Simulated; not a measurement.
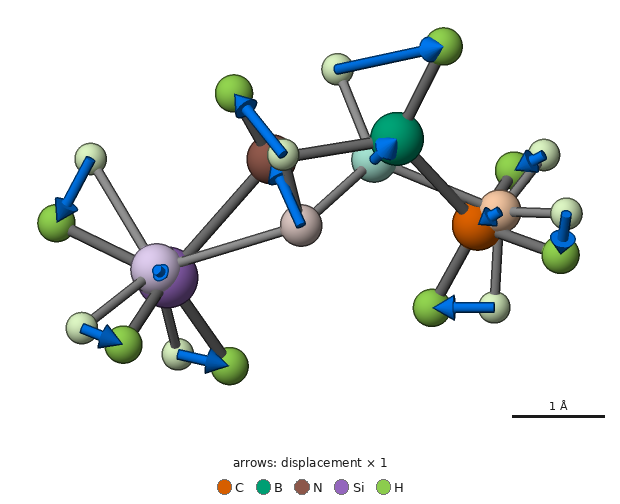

This is a relaxation of CH8BNSi (coarse preliminary run). The starting structure is drawn faded, the final one solid; blue arrows show the displacements, at their true length. The two geometries are superimposed by the best rigid fit.

A ball-and-stick model, seen at a tilt.

The start comes from a force field.

These are results of an electronic-structure code, RKS PBE-D4/def2-SVP, not measurements.

The input:
```yaml
crystal:
  periodic: [false, false, false]
  atoms:
    - {symbol: C, position_ang: [-0.738000, 1.810300, 0.041200]}
    - {symbol: B, position_ang: [-0.150200, 0.526600, 0.618500]}
    - {symbol: N, position_ang: [0.960000, -0.155300, -0.134900]}
    - {symbol: Si, position_ang: [0.533000, -1.807900, -0.527900]}
    - {symbol: H, position_ang: [-1.585900, 2.209000, 0.688900]}
    - {symbol: H, position_ang: [-1.217600, 1.659900, -0.972300]}
    - {symbol: H, position_ang: [0.023500, 2.637800, -0.058900]}
    - {symbol: H, position_ang: [-0.501300, 0.112000, 1.640800]}
    - {symbol: H, position_ang: [1.792600, -0.224000, 0.592200]}
    - {symbol: H, position_ang: [-0.714400, -1.760200, -1.383300]}
    - {symbol: H, position_ang: [0.108500, -2.547000, 0.728800]}
    - {symbol: H, position_ang: [1.566900, -2.516300, -1.199000]}
basis:
  gaussian: {orbitals: def2-SVP}
hamiltonian: {xc: pbe, dispersion: d4}
relax: {f_tol: 0.03, max_steps: 200}
```

Launched with:
```bash
dft run in.yaml --threads 2 --pin off --events-out ev --progress --plain --max-ram 4352MiB
```

**What did the optimiser do to the structure, and how much energy did it gain?**

Over 13 accepted moves (14 points after the start) the energy falls by 32.9 kcal/mol. The largest force component goes from 1.9 to 0.022 eV/Å. The line search rejected the trial step at point 10 of the run, counted from 0. The largest move after the best rigid fit is that of H8, 1.80 Å. By element the largest moves are H 1.80 Å, N 0.85 Å, B 0.54 Å, C 0.30 Å, Si 0.22 Å. Some distances before and after: Si4–H12 1.422 → 1.506 Å, B2–N3 1.505 → 1.421 Å, N3–H9 1.108 → 1.026 Å, B2–H8 1.158 → 1.225 Å. Among the angles between lasting bonds that change: B2–N3–Si4 111.1° → 132.0°, B2–N3–H9 104.7° → 114.2°, Si4–N3–H9 105.8° → 113.9°. Among other motions, groups turn about C1–B2 by about 60°.

The run behind this (12 atoms in its input) took 25 s of wall time on 2 threads of Arm Neoverse V2. The host was shared, so the time is rough. The program was a development build.
